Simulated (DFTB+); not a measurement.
Run report: CH₅NZn, geometry relaxation (part 1 of 4)

CH₅NZn (ZnMe(NH2)), computed with DFTB2, R-SCC (DFTB+ 25.1).

The geometry comes from this level: GFN2-xTB.

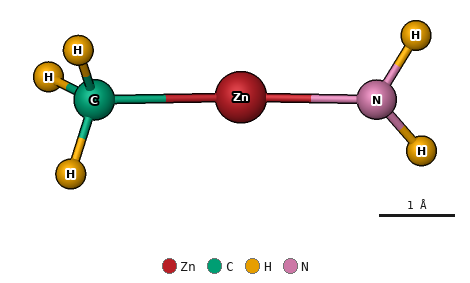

The starting structure (ball-and-stick view, seen at a tilt). Sticks mark near contacts.

## Input file (dftb_in.hsd)
```
# DFTB2 geometry optimisation
Geometry = xyzFormat {
  <<< "geo.xyz"
}

Driver = ConjugateGradient {
  MovedAtoms = 1:-1
  MaxForceComponent = 0.001
  MaxSteps = 100
  AppendGeometries = Yes
}

Hamiltonian = DFTB {
  SCC = Yes
  SlaterKosterFiles = Type2FileNames {
    Prefix = "slakos/"
    Separator = ""
    Suffix = ".spl"
    LowerCaseTypeName = Yes
  }
  MaxAngularMomentum = {
    Zn = "d"
    C = "p"
    H = "s"
    N = "p"
  }
  Filling = Fermi {
    Temperature [K] = 300
  }
}

Analysis = {
  PrintForces = Yes
}

Options = {
  WriteResultsTag = Yes
}

ParserOptions = {
  ParserVersion = 14
}
```

## File geo.xyz
```
8

Zn    -0.061410     0.257320    -0.323050
C     -0.014070     0.013290     1.670920
H      0.058670     0.941490     2.224550
H      0.843540    -0.596830     1.937100
H     -0.904280    -0.503840     2.014470
N      0.002760    -0.159060    -2.122000
H      0.842790     0.018800    -2.655650
H     -0.768000     0.028830    -2.746340
```

Run on 1 thread of Intel Xeon (Granite Rapids), 32 GiB of memory available, shared host.

Launched with:
```bash
dftb+ > output.log
```

## What the program printed
```
|  DFTB+ development version (commit: a23bfb2)

Reading input file 'dftb_in.hsd'
Parser version: 14

--------------------------------------------------------------------------------
Reading SK-files:
./slakos/znzn.spl
./slakos/znc.spl
./slakos/znh.spl
./slakos/znn.spl
./slakos/cc.spl
./slakos/ch.spl
./slakos/cn.spl
./slakos/hh.spl
./slakos/hn.spl
./slakos/nn.spl
Done.
WARNING!
-> This driver is deprecated and will be removed in future versions.
Please use the GeometryOptimisation driver instead.
Path: dftbplusinput/Driver/ConjugateGradient
Line: 6-11 (File: dftb_in.hsd)

Processed input in HSD format written to 'dftb_pin.hsd'

Starting initialization...
--------------------------------------------------------------------------------
OpenMP threads:              1
Chosen random seed:          513486324
Current stacksize:           unlimited
Mode:                        Conjugate gradient relaxation
Self consistent charges:     Yes
SCC-tolerance:                 0.100000E-04
Max. scc iterations:                    100
Shell resolved Hubbard:      No
Spin polarisation:           No
Nr. of up electrons:            13.000000
Nr. of down electrons:          13.000000
Periodic boundaries:         No
Electronic solver:           Relatively robust
Mixer:                       Broyden mixer
Mixing parameter:                  0.200000
Nr. of chrg. vec. in memory:            100
Max. SCC-cycles:                        100
Nr. of moved atoms:                       8
Max. nr. of geometry steps:             100
Force tolerance:               0.100000E-02
Electronic temperature:              0.950045E-03 H      0.258520E-01 eV
Initial charges:             Set automatically (system chrg:   0.000E+00)
Included shells:            Zn:  s, p, d
                             C:  s, p
                             H:  s
                             N:  s, p
Extra options:
                             Mulliken analysis
Force type                   original

--------------------------------------------------------------------------------

***  Geometry step: 0

 iSCC Total electronic   Diff electronic      SCC error
    1   -0.10461162E+02    0.00000000E+00    0.79169863E+00
    2   -0.10470680E+02   -0.10461162E+02    0.53337584E+00
    3   -0.10478332E+02   -0.95185073E-02    0.53340499E-01
    4   -0.10478411E+02   -0.76514147E-02    0.73385179E-01
    5   -0.10478606E+02   -0.79362007E-04    0.18335665E-01
    6   -0.10478615E+02   -0.19521702E-03    0.20682798E-02
    7   -0.10478615E+02   -0.87813676E-05    0.16289772E-03
    8   -0.10478615E+02   -0.16163789E-06    0.27043335E-04
    9   -0.10478615E+02   -0.15558891E-07    0.79131489E-07

Total Energy:                      -10.3104269729 H         -280.5610 eV
Extrapolated to 0K:                -10.3104269729 H         -280.5610 eV
Total Mermin free energy:          -10.3104269729 H         -280.5610 eV
Force related energy:              -10.3104269729 H         -280.5610 eV

Maximal force component:             0.284337E-01
Averaged force norm:                 0.171023E-01

--------------------------------------------------------------------------------

***  Geometry step: 1

 iSCC Total electronic   Diff electronic      SCC error
    1   -0.10439869E+02    0.00000000E+00    0.11931571E+00
    2   -0.10440510E+02    0.38746242E-01    0.66459116E-01
    3   -0.10440761E+02   -0.64073741E-03    0.12628021E-01
    4   -0.10440762E+02   -0.25059365E-03    0.20879645E-02
    5   -0.10440762E+02   -0.17372443E-05    0.74096893E-03
    6   -0.10440762E+02   -0.17349872E-06    0.80622905E-04
    7   -0.10440762E+02   -0.12085380E-07    0.31598334E-04
    8   -0.10440762E+02   -0.32232883E-09    0.11429200E-06

Total Energy:                      -10.3022470545 H         -280.3384 eV
Extrapolated to 0K:                -10.3022470545 H         -280.3384 eV
Total Mermin free energy:          -10.3022470545 H         -280.3384 eV
Force related energy:              -10.3022470545 H         -280.3384 eV

Maximal force component:             0.116942E+00
Averaged force norm:                 0.519173E-01

--------------------------------------------------------------------------------

***  Geometry step: 2

 iSCC Total electronic   Diff electronic      SCC error
    1   -0.10467724E+02    0.00000000E+00    0.87031773E-01
    2   -0.10468068E+02   -0.26961885E-01    0.49469709E-01
    3   -0.10468210E+02   -0.34409872E-03    0.97091564E-02
    4   -0.10468212E+02   -0.14201625E-03    0.15182627E-02
    5   -0.10468212E+02   -0.11485447E-05    0.56507099E-03
    6   -0.10468212E+02   -0.13839099E-06    0.43778002E-04
    7   -0.10468212E+02   -0.72474755E-08    0.74824309E-05

Total Energy:                      -10.3122514498 H         -280.6106 eV
Extrapolated to 0K:                -10.3122514498 H         -280.6106 eV
Total Mermin free energy:          -10.3122514498 H         -280.6106 eV
Force related energy:              -10.3122514498 H         -280.6106 eV

Maximal force component:             0.124975E-01
Averaged force norm:                 0.826412E-02

--------------------------------------------------------------------------------

***  Geometry step: 3

 iSCC Total electronic   Diff electronic      SCC error
    1   -0.10473887E+02    0.00000000E+00    0.43747853E-02
    2   -0.10473892E+02   -0.56752825E-02    0.26719181E-02
    3   -0.10473894E+02   -0.50003763E-05    0.21475163E-02
    4   -0.10473894E+02   -0.20841085E-05    0.65225043E-04
    5   -0.10473894E+02   -0.14263295E-06    0.27391985E-04
    6   -0.10473894E+02   -0.17499246E-09    0.37071304E-05

Total Energy:                      -10.3132572141 H         -280.6380 eV
Extrapolated to 0K:                -10.3132572141 H         -280.6380 eV
Total Mermin free energy:          -10.3132572141 H         -280.6380 eV
Force related energy:              -10.3132572141 H         -280.6380 eV

Maximal force component:             0.698382E-02
Averaged force norm:                 0.465853E-02

--------------------------------------------------------------------------------

***  Geometry step: 4

 iSCC Total electronic   Diff electronic      SCC error
    1   -0.10481676E+02    0.00000000E+00    0.71228653E-02
    2   -0.10481690E+02   -0.77822512E-02    0.42420066E-02
    3   -0.10481696E+02   -0.13573901E-04    0.34761255E-02
    4   -0.10481696E+02   -0.56768869E-05    0.14959570E-03
    5   -0.10481696E+02   -0.35616046E-06    0.82024175E-04
    6   -0.10481696E+02   -0.31867842E-09    0.86720957E-05

Total Energy:                      -10.3127427082 H         -280.6240 eV
Extrapolated to 0K:                -10.3127427082 H         -280.6240 eV
Total Mermin free energy:          -10.3127427082 H         -280.6240 eV
Force related energy:              -10.3127427082 H         -280.6240 eV

Maximal force component:             0.166182E-01
Averaged force norm:                 0.128233E-01

--------------------------------------------------------------------------------

***  Geometry step: 5

 iSCC Total electronic   Diff electronic      SCC error
    1   -0.10476480E+02    0.00000000E+00    0.49907075E-02
    2   -0.10476486E+02    0.52165932E-02    0.29241079E-02
    3   -0.10476489E+02   -0.65650799E-05    0.24148073E-02
    4   -0.10476489E+02   -0.27515723E-05    0.79060821E-04
    5   -0.10476489E+02   -0.17253041E-06    0.38090090E-04
    6   -0.10476489E+02   -0.19175008E-08    0.33831266E-05

Total Energy:                      -10.3133729008 H         -280.6412 eV
Extrapolated to 0K:                -10.3133729008 H         -280.6412 eV
Total Mermin free energy:          -10.3133729008 H         -280.6412 eV
Force related energy:              -10.3133729008 H         -280.6412 eV

Maximal force component:             0.942452E-02
Averaged force norm:                 0.614314E-02

--------------------------------------------------------------------------------

***  Geometry step: 6

 iSCC Total electronic   Diff electronic      SCC error
    1   -0.10473363E+02    0.00000000E+00    0.82175902E-02
    2   -0.10473368E+02    0.31263336E-02    0.42056758E-02
    3   -0.10473371E+02   -0.56852581E-05    0.72701715E-03
    4   -0.10473371E+02   -0.22884464E-05    0.56178609E-04
    5   -0.10473371E+02   -0.18452649E-07    0.35651099E-04
    6   -0.10473371E+02   -0.53514526E-10    0.44985304E-05

Total Energy:                      -10.3140621834 H         -280.6599 eV
Extrapolated to 0K:                -10.3140621834 H         -280.6599 eV
Total Mermin free energy:          -10.3140621834 H         -280.6599 eV
Force related energy:              -10.3140621834 H         -280.6599 eV

Maximal force component:             0.113477E-01
Averaged force norm:                 0.665800E-02

--------------------------------------------------------------------------------

***  Geometry step: 7

 iSCC Total electronic   Diff electronic      SCC error
    1   -0.10465157E+02    0.00000000E+00    0.13382409E-01
    2   -0.10465171E+02    0.82136670E-02    0.69907966E-02
    3   -0.10465176E+02   -0.13605529E-04    0.99315923E-03
    4   -0.10465176E+02   -0.55340789E-05    0.80869380E-04
    5   -0.10465176E+02   -0.39500994E-07    0.47261973E-04
    6   -0.10465176E+02   -0.77319484E-10    0.55672290E-05

Total Energy:                      -10.3125542171 H         -280.6189 eV
Extrapolated to 0K:                -10.3125542171 H         -280.6189 eV
Total Mermin free energy:          -10.3125542171 H         -280.6189 eV
Force related energy:              -10.3125542171 H         -280.6189 eV

Maximal force component:             0.333483E-01
Averaged force norm:                 0.196989E-01

--------------------------------------------------------------------------------

***  Geometry step: 8

 iSCC Total electronic   Diff electronic      SCC error
    1   -0.10473082E+02    0.00000000E+00    0.12742167E-01
    2   -0.10473094E+02   -0.79058012E-02    0.66915501E-02
    3   -0.10473099E+02   -0.12446241E-04    0.94113989E-03
    4   -0.10473100E+02   -0.50767817E-05    0.11274611E-03
    5   -0.10473100E+02   -0.34369092E-07    0.48605953E-04
    6   -0.10473100E+02   -0.75778317E-09    0.57427994E-05

Total Energy:                      -10.3140652300 H         -280.6600 eV
Extrapolated to 0K:                -10.3140652300 H         -280.6600 eV
Total Mermin free energy:          -10.3140652300 H         -280.6600 eV
Force related energy:              -10.3140652300 H         -280.6600 eV

Maximal force component:             0.117625E-01
Averaged force norm:                 0.710545E-02

--------------------------------------------------------------------------------

***  Geometry step: 9

 iSCC Total electronic   Diff electronic      SCC error
    1   -0.10476252E+02    0.00000000E+00    0.19581557E-01
    2   -0.10476265E+02   -0.31528606E-02    0.11660435E-01
    3   -0.10476270E+02   -0.12255250E-04    0.22666812E-02
    4   -0.10476270E+02   -0.52748655E-05    0.21058924E-03
    5   -0.10476270E+02   -0.17051642E-06    0.13341606E-03
    6   -0.10476270E+02   -0.12489565E-08    0.67019313E-05

Total Energy:                      -10.3144076263 H         -280.6693 eV
Extrapolated to 0K:                -10.3144076263 H         -280.6693 eV
Total Mermin free energy:          -10.3144076263 H         -280.6693 eV
Force related energy:              -10.3144076263 H         -280.6693 eV

Maximal force component:             0.868608E-02
Averaged force norm:                 0.589579E-02

--------------------------------------------------------------------------------

***  Geometry step: 10

 iSCC Total electronic   Diff electronic      SCC error
    1   -0.10475557E+02    0.00000000E+00    0.59161176E-02
    2   -0.10475558E+02    0.71303639E-03    0.35060208E-02
    3   -0.10475559E+02   -0.11411105E-05    0.69114863E-03
    4   -0.10475559E+02   -0.48618105E-06    0.71721511E-04
    5   -0.10475559E+02   -0.14820182E-07    0.17440891E-04
    6   -0.10475559E+02   -0.13400481E-09    0.19724804E-05

Total Energy:                      -10.3144840690 H         -280.6714 eV
Extrapolated to 0K:                -10.3144840690 H         -280.6714 eV
Total Mermin free energy:          -10.3144840690 H         -280.6714 eV
Force related energy:              -10.3144840690 H         -280.6714 eV

Maximal force component:             0.576172E-02
Averaged force norm:                 0.345825E-02

--------------------------------------------------------------------------------

***  Geometry step: 11

 iSCC Total electronic   Diff electronic      SCC error
    1   -0.10479125E+02    0.00000000E+00    0.83191021E-02
    2   -0.10479128E+02   -0.35660946E-02    0.47281187E-02
    3   -0.10479129E+02   -0.31974904E-05    0.92823337E-03
    4   -0.10479129E+02   -0.14070499E-05    0.10178801E-03
    5   -0.10479129E+02   -0.39770017E-07    0.41401954E-04
    6   -0.10479129E+02   -0.63464256E-09    0.28636546E-05

Total Energy:                      -10.3146922440 H         -280.6771 eV
Extrapolated to 0K:                -10.3146922440 H         -280.6771 eV
Total Mermin free energy:          -10.3146922440 H         -280.6771 eV
Force related energy:              -10.3146922440 H         -280.6771 eV

Maximal force component:             0.130198E-01
Averaged force norm:                 0.722013E-02

--------------------------------------------------------------------------------

***  Geometry step: 12

 iSCC Total electronic   Diff electronic      SCC error
    1   -0.10478484E+02    0.00000000E+00    0.16598279E-02
    2   -0.10478484E+02    0.64550593E-03    0.93357133E-03
    3   -0.10478484E+02   -0.13397711E-06    0.18841222E-03
    4   -0.10478484E+02   -0.58434102E-07    0.18957327E-04
    5   -0.10478484E+02   -0.15580159E-08    0.11314277E-05

Total Energy:                      -10.3147060178 H         -280.6774 eV
Extrapolated to 0K:                -10.3147060178 H         -280.6774 eV
Total Mermin free energy:          -10.3147060178 H         -280.6774 eV
Force related energy:              -10.3147060178 H         -280.6774 eV

Maximal force component:             0.967584E-02
Averaged force norm:                 0.570440E-02

--------------------------------------------------------------------------------

***  Geometry step: 13

 iSCC Total electronic   Diff electronic      SCC error
    1   -0.10478916E+02    0.00000000E+00    0.14388690E-02
    2   -0.10478917E+02   -0.43237180E-03    0.10723695E-02
    3   -0.10478917E+02   -0.26012357E-07    0.11657463E-03
    4   -0.10478917E+02   -0.28790708E-07    0.85052149E-05

Total Energy:                      -10.3150085858 H         -280.6857 eV
Extrapolated to 0K:                -10.3150085858 H         -280.6857 eV
Total Mermin free energy:          -10.3150085858 H         -280.6857 eV
Force related energy:              -10.3150085858 H         -280.6857 eV

Maximal force component:             0.451227E-02
Averaged force norm:                 0.303323E-02

--------------------------------------------------------------------------------

***  Geometry step: 14

 iSCC Total electronic   Diff electronic      SCC error
    1   -0.10478232E+02    0.00000000E+00    0.27276103E-02
    2   -0.10478232E+02    0.68435394E-03    0.20328240E-02
    3   -0.10478232E+02   -0.11334737E-06    0.32591234E-03
    4   -0.10478232E+02   -0.11213296E-06    0.22873057E-04
    5   -0.10478232E+02   -0.45142290E-08    0.67734581E-05

Total Energy:                      -10.3150744797 H         -280.6875 eV
Extrapolated to 0K:                -10.3150744797 H         -280.6875 eV
Total Mermin free energy:          -10.3150744797 H         -280.6875 eV
Force related energy:              -10.3150744797 H         -280.6875 eV

Maximal force component:             0.712992E-02
Averaged force norm:                 0.402582E-02

--------------------------------------------------------------------------------

***  Geometry step: 15

 iSCC Total electronic   Diff electronic      SCC error
    1   -0.10478694E+02    0.00000000E+00    0.10841051E-02
    2   -0.10478695E+02   -0.46207545E-03    0.80920370E-03
    3   -0.10478695E+02   -0.18987050E-07    0.14784355E-03
    4   -0.10478695E+02   -0.18055321E-07    0.98034920E-05

Total Energy:                      -10.3151122575 H         -280.6885 eV
Extrapolated to 0K:                -10.3151122575 H         -280.6885 eV
Total Mermin free energy:          -10.3151122575 H         -280.6885 eV
Force related energy:              -10.3151122575 H         -280.6885 eV

Maximal force component:             0.373746E-02
Averaged force norm:                 0.257838E-02

--------------------------------------------------------------------------------

***  Geometry step: 16

 iSCC Total electronic   Diff electronic      SCC error
    1   -0.10485539E+02    0.00000000E+00    0.53704816E-02
    2   -0.10485540E+02   -0.68445579E-02    0.36536368E-02
    3   -0.10485540E+02   -0.47111882E-06    0.40130752E-03
    4   -0.10485540E+02   -0.42224799E-06    0.95973961E-04
    5   -0.10485540E+02   -0.82658058E-08    0.19886134E-04
    6   -0.10485540E+02   -0.86149399E-09    0.62928491E-05

Total Energy:                      -10.3150550614 H         -280.6869 eV
Extrapolated to 0K:                -10.3150550614 H         -280.6869 eV
Total Mermin free energy:          -10.3150550614 H         -280.6869 eV
Force related energy:              -10.3150550614 H         -280.6869 eV

Maximal force component:             0.124284E-01
Averaged force norm:                 0.758322E-02
```

The DFTB+ run behind this (8 atoms in its input) took 0.16 s on one thread of Intel Xeon 6975P-C (Granite Rapids). The machine was shared with other jobs, which can slow a run.
